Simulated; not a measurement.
Run report: SiH6O, molecular dynamics (part 1 of 2)

The run: molecular dynamics of SiH6O (disordered cell, 40 atoms in the cell). Method and program: DFT r2SCAN-D3(BJ), scalar-relativistic, plane waves, PAW, no spin polarisation.

It belongs to a series of runs on one base structure; here: dynamics from the last frame of the run before. Figures and captions count atoms from 1; the log counts them from 0 in places.

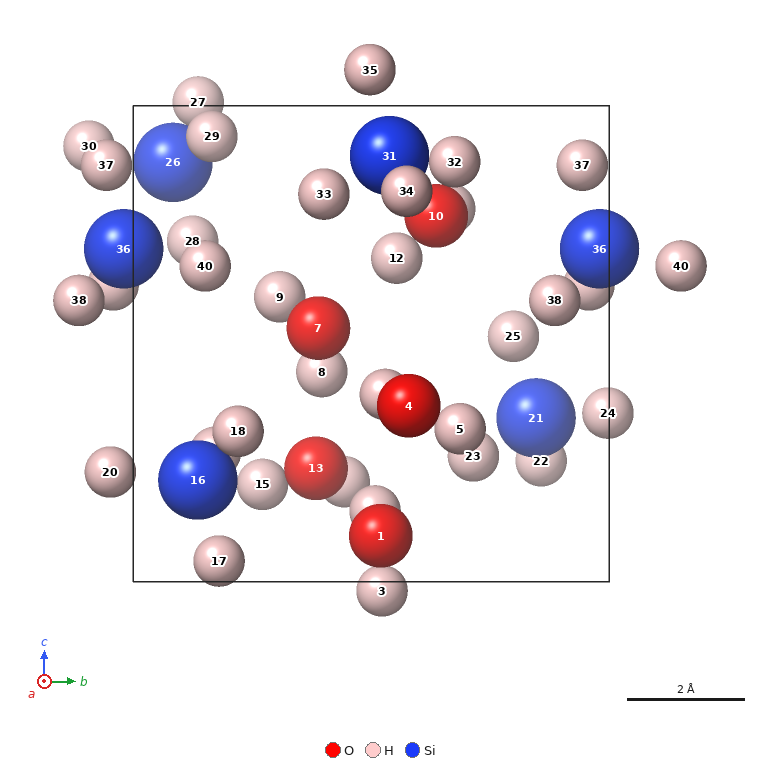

The starting structure (spheres-only view of the cell of the calculation, along the a axis; atoms are numbered from 1 in the order of the input).

Input file
```yaml
accuracy: low
crystal:
  lattice:
    - [8.188244, 0.0, 0.0]
    - [0.0, 8.188244, 0.0]
    - [0.0, 0.0, 8.188244]
  atoms:
    - { symbol: O, position: [0.57721972, 0.51994771, 0.09662124] }
    - { symbol: H, position: [0.4741893, 0.50782222, 0.14879939] }
    - { symbol: H, position: [0.55344747, 0.5225123, -0.01900863] }
    - { symbol: O, position: [0.87605072, 0.57865146, 0.36990227] }
    - { symbol: H, position: [0.83725896, 0.68663427, 0.32154085] }
    - { symbol: H, position: [0.76938058, 0.52942462, 0.39360654] }
    - { symbol: O, position: [0.43547291, 0.38885073, 0.533006] }
    - { symbol: H, position: [0.35668404, 0.39598495, 0.44157226] }
    - { symbol: H, position: [0.39184761, 0.3075645, 0.59879907] }
    - { symbol: O, position: [0.46974074, 0.63646569, 0.76887617] }
    - { symbol: H, position: [0.35801731, 0.66476409, 0.78365287] }
    - { symbol: H, position: [0.46705365, 0.5536066, 0.67999673] }
    - { symbol: O, position: [0.26275669, 0.38390309, 0.23830697] }
    - { symbol: H, position: [0.17017605, 0.44300292, 0.21025] }
    - { symbol: H, position: [0.24301143, 0.27137202, 0.20462104] }
    - { symbol: Si, position: [0.7274158, 0.13548483, 0.21376111] }
    - { symbol: H, position: [0.75685761, 0.18010453, 0.0435428] }
    - { symbol: H, position: [0.85716909, 0.22001966, 0.31620764] }
    - { symbol: H, position: [0.56262672, 0.17254533, 0.27232089] }
    - { symbol: H, position: [0.7420201, -0.04832102, 0.23061466] }
    - { symbol: Si, position: [0.21277347, 0.84622551, 0.34428821] }
    - { symbol: H, position: [0.05825643, 0.85696801, 0.25422303] }
    - { symbol: H, position: [0.29865511, 0.7145682, 0.26441299] }
    - { symbol: H, position: [0.31424688, 0.99723943, 0.35439557] }
    - { symbol: H, position: [0.19579982, 0.79874954, 0.51578724] }
    - { symbol: Si, position: [0.20014978, 0.08333302, 0.88119155] }
    - { symbol: H, position: [0.07518816, 0.13629542, 1.00818158] }
    - { symbol: H, position: [0.15157128, 0.12453922, 0.71557905] }
    - { symbol: H, position: [0.3514634, 0.16487891, 0.93578624] }
    - { symbol: H, position: [0.22326891, -0.0932819, 0.91528181] }
    - { symbol: Si, position: [0.95800919, 0.53830112, 0.89542721] }
    - { symbol: H, position: [0.85440833, 0.6751729, 0.8826208] }
    - { symbol: H, position: [0.88666847, 0.40036455, 0.81464339] }
    - { symbol: H, position: [1.12491008, 0.57443306, 0.82062316] }
    - { symbol: H, position: [0.97050956, 0.49708261, 1.07625019] }
    - { symbol: Si, position: [0.63396356, -0.02039547, 0.69970834] }
    - { symbol: H, position: [0.65134054, -0.05658523, 0.87523793] }
    - { symbol: H, position: [0.75595223, -0.11438892, 0.59108686] }
    - { symbol: H, position: [0.47560588, -0.04251391, 0.62384638] }
    - { symbol: H, position: [0.69480848, 0.15086114, 0.66359818] }
basis:
  ecutwfc: 500.0
kpoints:
  mp_grid: { grid: [1, 1, 1] }
hamiltonian:
  xc: r2scan
  dispersion: d3bj
scf:
  occupations: { method: fermi_dirac, width: 0.02 }
  lower_state_search: "off"
md:
  timestep: 0.5
  n_steps: 20
  ensemble: nvt_nose_hoover
  temperature: 400.0
  initial_velocities: maxwell_boltzmann
  seed: 937425
  nose_hoover: { tau: 100.0, chain_length: 3 }
```

Launched with:
```bash
dft run input.yaml --threads 1 --pin off --max-ram 3072MiB --backend cpu --events-out ev --progress --plain --runs-dir out
```

What the program printed
```
Warning: md: disabling space-group detection — thermal motion breaks the input geometry's symmetry, so no spatial operation reduces the k-mesh or symmetrises the density; time reversal is kept, so that k and −k are solved as one point where they differ and the mesh holds both, and exact exchange and, on two spinor components, a DFT+U term hold to it where the run has them: on two components no moment then forms, and a state that bears one, which a typed moment (crystal.atoms[].spin; refused beside efield: under a hybrid functional) reaches, can lie lower, under hf by electronvolts; crystal.symmetry.detect: false (a key that needs symmetry detection or time reversal refuses this as the deck is read) with time_reversal: false beside it drops time reversal too
Warning: the engine holds no damping parameters fitted to this dispersion correction and functional, so the run takes those fitted to r2scan beside the three-body term, which d3bj leaves out (hamiltonian.dispersion, under Limitations)
settings of this run that can trade accuracy for cost: accuracy: low. Do not mix this run's numbers with those of runs without the same settings; the input reference describes each key
Engine: dft, aarch64-unknown-linux-gnu
Pseudopotentials: kind: paw
Pseudopotential: O, paw, valence charge 6, recommended cutoff 500 eV (meta_gga), O.paw
Pseudopotential: H, paw, valence charge 1, recommended cutoff 500 eV (meta_gga), H.paw
Pseudopotential: Si, paw, valence charge 4, recommended cutoff 500 eV (meta_gga), Si.paw
Functional definition: r2SCAN
  parameter k0 = 0.174
  parameter k1 = 0.065
  parameter a1 = 4.9479
  exchange = r2scan_x(k0 = k0, k1 = k1, a1 = a1)
  correlation = r2scan_c
Crystal: 40 atoms, lattice volume = 549.000 Å³
Basis set: ecut = 500 eV, 13949 PW (Γ), exchange–correlation on 180×180×180 points (27 copies of the dense FFT grid, shifted against one another)
Bands: 80, of which v1, the nominal top of the filled ones, is band 40 counted from 1 (39 counted from 0)
Symmetry: 1 space group operations
k-points: 1
Non-local potential: O, projectors of the file, l = 0: 2, l = 1: 2, l = 2: 1
Non-local potential: H, projectors of the file, l = 0: 2, l = 1: 1
Non-local potential: Si, projectors of the file, l = 0: 2, l = 1: 2, l = 2: 2
PAW form: soft (Blöchl's): semilocal exchange-correlation on the pseudo side does not see the compensation charge
PAW frozen core: O, regenerated for the run's functional (the file was generated under x = pbe(κ = 0.804, μ = 0.2195149727645171), c = pbe(β = 0.06672455060314922))
PAW frozen core: Si, regenerated for the run's functional (the file was generated under x = pbe(κ = 0.804, μ = 0.2195149727645171), c = pbe(β = 0.06672455060314922))
PAW one-centre angular grid: O, 302 points (default); XC on 160 Gauss nodes
PAW one-centre angular grid: H, 302 points (default); XC on 160 Gauss nodes
PAW one-centre angular grid: Si, 302 points (default); XC on 160 Gauss nodes
Initial density: superposition of atomic densities (neutral atoms: chi_scale 0, normalization atom), corrected by the library's trained network
Initial wavefunctions: pseudopotential atomic-orbital guess
Functional: x = r2scan, c = r2scan; τ floored in thin density (d = 2e-4 eV/Å³)
SCF iter   1: F=-6517.465007 eV  HF=-6518.379053 eV  |F-HF|=9.14e-1  |Δ(HF+E_count)|=         —  Δρ=5.17e-3  dr2=2.75e-1  dr2_τ=9.13e-1  ethr=1.77e-3  ⟨swp⟩=7.0  Hψ=428  notcnv=0  defer=22
preconditioner: auto → Resta (q_TF=auto, 1.979 Å⁻¹)  ε∞=2.2  [insulator: Δε(μ)=5.689 eV  Ē_g=12.286 eV  σ=0.020 eV  W_gap=1.00  n_scr=80 (ndim 8)  ℏωp=13.3 eV  f_vac=0.160  D(μ)=0.00/eV (n_scr^D=0)  ε∞_Penn≈2.2]
SCF iter   2: F=-6517.569550 eV  HF=-6517.604488 eV  |F-HF|=3.49e-2  |Δ(HF+E_count)|=   7.75e-1  Δρ=2.86e-3  dr2=5.61e-2  dr2_τ=3.51e-3  ethr=3.44e-4  ⟨swp⟩=3.0  Hψ=144  notcnv=0  defer=36
SCF iter   3: F=-6517.581392 eV  HF=-6517.584942 eV  |F-HF|=3.55e-3  |Δ(HF+E_count)|=   1.95e-2  Δρ=1.08e-3  dr2=8.56e-3  dr2_τ=1.16e-3  ethr=7.02e-5  ⟨swp⟩=4.0  Hψ=96  notcnv=0  defer=2
automatic band count: iteration 3 solves 46 bands in place of 80: the levels show a gap, and the empty bands left out lie too high to hold charge; the band table lists the bands solved (type scf.n_extra_bands for more)
SCF iter   4: F=-6517.584690 eV  HF=-6517.584554 eV  |F-HF|=1.36e-4  |Δ(HF+E_count)|=   3.88e-4  Δρ=3.92e-4  dr2=1.00e-3  dr2_τ=3.26e-5  ethr=1.07e-5  ⟨swp⟩=3.0  Hψ=92  notcnv=0  defer=2
SCF iter   5: F=-6517.584808 eV  HF=-6517.584830 eV  |F-HF|=2.21e-5  |Δ(HF+E_count)|=   2.76e-4  Δρ=1.54e-4  dr2=1.08e-4  dr2_τ=1.05e-5  ethr=1.25e-6  ⟨swp⟩=2.0  Hψ=99  notcnv=0  defer=2
SCF iter   6: F=-6517.584836 eV  HF=-6517.584836 eV  |F-HF|=8.16e-8  |Δ(HF+E_count)|=   5.60e-6  Δρ=5.83e-5  dr2=1.54e-5  dr2_τ=1.93e-6  ethr=1.35e-7  ⟨swp⟩=3.0  Hψ=89  notcnv=0  defer=2
SCF iter   7: F=-6517.584826 eV  HF=-6517.584825 eV  |F-HF|=7.16e-7  |Δ(HF+E_count)|=   1.08e-5  Δρ=1.48e-5  dr2=1.19e-6  dr2_τ=1.36e-7  ethr=1.92e-8  ⟨swp⟩=3.0  Hψ=85  notcnv=0  defer=2
SCF iter   8: F=-6517.584826 eV  HF=-6517.584826 eV  |F-HF|=1.12e-7  |Δ(HF+E_count)|=   9.60e-7  Δρ=3.87e-6  dr2=9.05e-8  dr2_τ=5.97e-9  ethr=1.49e-9  ⟨swp⟩=2.0  Hψ=81  notcnv=0  defer=2
SCF iter   9: F=-6517.584826 eV  HF=-6517.584826 eV  |F-HF|=1.52e-8  |Δ(HF+E_count)|=   1.37e-7  Δρ=2.89e-6  dr2=3.37e-8  dr2_τ=4.21e-9  ethr=5.00e-11  ⟨swp⟩=6.0  Hψ=230  notcnv=0
SCF 1 converged in 9 iterations: F = -6517.584826 eV  dr2 = 3.37e-8
  greatest PAW one-centre occupation: 0.875 electrons in one spin orbital (limit 2), on the O atom at site 6 (counted from 0), in its partial waves of l = 0
md step     0: t =     0.00 fs  T =   400.0 K  F+E_penalty+E_count = -6517.58482637 eV  E_kin = 2.016456 eV  conserved = -6515.56837039 eV  (9 SCF iters)
Initial density: handed on by an earlier stage of this run
Initial wavefunctions: those handed on with the density
iter 1 solved again at ethr=2.24e-5 eV; its pass at ethr=3.10e-3 eV (dr2=1.79e-2 eV) is discarded
SCF iter   1: F=-6517.584315 eV  HF=-6517.590772 eV  |F-HF|=6.46e-3  |Δ(HF+E_count)|=         —  Δρ=2.54e-3  dr2=2.00e-2  dr2_τ=6.25e-3  ethr=2.24e-5  ⟨swp⟩=4.0  Hψ=292  notcnv=0
automatic band count: iteration 1 solves 46 bands in place of 80: the levels show a gap, and the empty bands left out lie too high to hold charge; the band table lists the bands solved (type scf.n_extra_bands for more)
preconditioner: auto → Resta (q_TF=auto, 1.979 Å⁻¹)  ε∞=2.9  [insulator: Δε(μ)=5.355 eV  Ē_g=9.538 eV  σ=0.020 eV  W_gap=1.00  n_scr=80 (ndim 8)  ℏωp=13.3 eV  f_vac=0.154  D(μ)=0.00/eV (n_scr^D=0)  ε∞_Penn≈2.9]
SCF iter   2: F=-6517.588671 eV  HF=-6517.588963 eV  |F-HF|=2.93e-4  |Δ(HF+E_count)|=   1.81e-3  Δρ=1.22e-3  dr2=4.38e-3  dr2_τ=3.49e-4  ethr=2.24e-5  ⟨swp⟩=3.0  Hψ=97  notcnv=0
SCF iter   3: F=-6517.589066 eV  HF=-6517.589292 eV  |F-HF|=2.25e-4  |Δ(HF+E_count)|=   3.28e-4  Δρ=3.89e-4  dr2=5.49e-4  dr2_τ=1.13e-4  ethr=5.47e-6  ⟨swp⟩=2.0  Hψ=96  notcnv=0
SCF iter   4: F=-6517.589266 eV  HF=-6517.589254 eV  |F-HF|=1.19e-5  |Δ(HF+E_count)|=   3.74e-5  Δρ=6.14e-5  dr2=2.89e-5  dr2_τ=8.20e-7  ethr=6.86e-7  ⟨swp⟩=2.0  Hψ=88  notcnv=0
SCF iter   5: F=-6517.589244 eV  HF=-6517.589243 eV  |F-HF|=1.22e-6  |Δ(HF+E_count)|=   1.11e-5  Δρ=2.21e-5  dr2=2.57e-6  dr2_τ=2.06e-7  ethr=3.61e-8  ⟨swp⟩=2.0  Hψ=86  notcnv=0
SCF iter   6: F=-6517.589245 eV  HF=-6517.589245 eV  |F-HF|=1.19e-7  |Δ(HF+E_count)|=   1.66e-6  Δρ=1.05e-5  dr2=5.08e-7  dr2_τ=4.70e-8  ethr=3.21e-9  ⟨swp⟩=3.0  Hψ=85  notcnv=0
SCF iter   7: F=-6517.589245 eV  HF=-6517.589245 eV  |F-HF|=4.14e-8  |Δ(HF+E_count)|=   2.52e-7  Δρ=5.36e-6  dr2=1.18e-7  dr2_τ=1.57e-8  ethr=6.34e-10  ⟨swp⟩=3.0  Hψ=86  notcnv=0
SCF iter   8: F=-6517.589245 eV  HF=-6517.589245 eV  |F-HF|=4.86e-9  |Δ(HF+E_count)|=   8.15e-9  Δρ=7.16e-7  dr2=3.64e-9  dr2_τ=1.49e-10  ethr=5.00e-11  ⟨swp⟩=5.0  Hψ=205  notcnv=0
SCF 2 converged in 8 iterations: F = -6517.589245 eV  dr2 = 3.64e-9
[...]
md step     1: t =     0.50 fs  T =   400.8 K  F+E_penalty+E_count = -6517.58924510 eV  E_kin = 2.020651 eV  conserved = -6515.56859442 eV  (8 SCF iters)
[... from here on the SCF iterations and repeated set-up lines of each step are left out, up to the last step ...]
md step     2: t =     1.00 fs  T =   398.8 K  F+E_penalty+E_count = -6517.57933090 eV  E_kin = 2.010552 eV  conserved = -6515.56877888 eV  (8 SCF iters)
md step     3: t =     1.50 fs  T =   393.8 K  F+E_penalty+E_count = -6517.55347488 eV  E_kin = 1.984998 eV  conserved = -6515.56847668 eV  (8 SCF iters)
md step     4: t =     2.00 fs  T =   386.7 K  F+E_penalty+E_count = -6517.51703324 eV  E_kin = 1.949286 eV  conserved = -6515.56774884 eV  (8 SCF iters)
md step     5: t =     2.50 fs  T =   379.6 K  F+E_penalty+E_count = -6517.48095469 eV  E_kin = 1.913699 eV  conserved = -6515.56726268 eV  (5 SCF iters)
md step     6: t =     3.00 fs  T =   373.9 K  F+E_penalty+E_count = -6517.45239547 eV  E_kin = 1.885009 eV  conserved = -6515.56740304 eV  (4 SCF iters)
md step     7: t =     3.50 fs  T =   369.2 K  F+E_penalty+E_count = -6517.42922167 eV  E_kin = 1.861429 eV  conserved = -6515.56782502 eV  (4 SCF iters)
md step     8: t =     4.00 fs  T =   364.3 K  F+E_penalty+E_count = -6517.40453013 eV  E_kin = 1.836507 eV  conserved = -6515.56807811 eV  (3 SCF iters)
md step     9: t =     4.50 fs  T =   358.1 K  F+E_penalty+E_count = -6517.37331187 eV  E_kin = 1.805348 eV  conserved = -6515.56804932 eV  (4 SCF iters)
md step    10: t =     5.00 fs  T =   350.6 K  F+E_penalty+E_count = -6517.33493697 eV  E_kin = 1.767336 eV  conserved = -6515.56772591 eV  (8 SCF iters)
md step    11: t =     5.50 fs  T =   342.5 K  F+E_penalty+E_count = -6517.29371483 eV  E_kin = 1.726789 eV  conserved = -6515.56709930 eV  (4 SCF iters)
md step    12: t =     6.00 fs  T =   335.8 K  F+E_penalty+E_count = -6517.25876727 eV  E_kin = 1.692629 eV  conserved = -6515.56637263 eV  (4 SCF iters)
md step    13: t =     6.50 fs  T =   332.3 K  F+E_penalty+E_count = -6517.24082284 eV  E_kin = 1.675186 eV  conserved = -6515.56594384 eV  (4 SCF iters)
md step    14: t =     7.00 fs  T =   333.4 K  F+E_penalty+E_count = -6517.24635972 eV  E_kin = 1.680663 eV  conserved = -6515.56609082 eV  (4 SCF iters)
md step    15: t =     7.50 fs  T =   338.7 K  F+E_penalty+E_count = -6517.27351928 eV  E_kin = 1.707284 eV  conserved = -6515.56673081 eV  (4 SCF iters)
md step    16: t =     8.00 fs  T =   346.4 K  F+E_penalty+E_count = -6517.31317875 eV  E_kin = 1.746260 eV  conserved = -6515.56753121 eV  (4 SCF iters)
md step    17: t =     8.50 fs  T =   354.3 K  F+E_penalty+E_count = -6517.35364018 eV  E_kin = 1.786132 eV  conserved = -6515.56825147 eV  (4 SCF iters)
md step    18: t =     9.00 fs  T =   360.3 K  F+E_penalty+E_count = -6517.38422814 eV  E_kin = 1.816239 eV  conserved = -6515.56887732 eV  (4 SCF iters)
md step    19: t =     9.50 fs  T =   362.6 K  F+E_penalty+E_count = -6517.39601559 eV  E_kin = 1.827722 eV  conserved = -6515.56933709 eV  (4 SCF iters)
automatic band count: iteration 1 solves 46 bands in place of 80: the levels show a gap, and the empty bands left out lie too high to hold charge; the band table lists the bands solved (type scf.n_extra_bands for more)
preconditioner: auto → Resta (q_TF=auto, 1.979 Å⁻¹)  ε∞=2.9  [insulator: Δε(μ)=5.496 eV  Ē_g=9.558 eV  σ=0.020 eV  W_gap=1.00  n_scr=80 (ndim 8)  ℏωp=13.3 eV  f_vac=0.158  D(μ)=0.00/eV (n_scr^D=0)  ε∞_Penn≈2.9]
md step    20: t =    10.00 fs  T =   360.1 K  F+E_penalty+E_count = -6517.38339432 eV  E_kin = 1.815330 eV  conserved = -6515.56927132 eV  (8 SCF iters)
```

Run time: the r2SCAN-D3(BJ) dynamics run behind this (40 atoms in its input) needed 6.5 min (wall time) on one thread of Arm Neoverse V1. The host was shared, so the time is rough. The program was a development build.
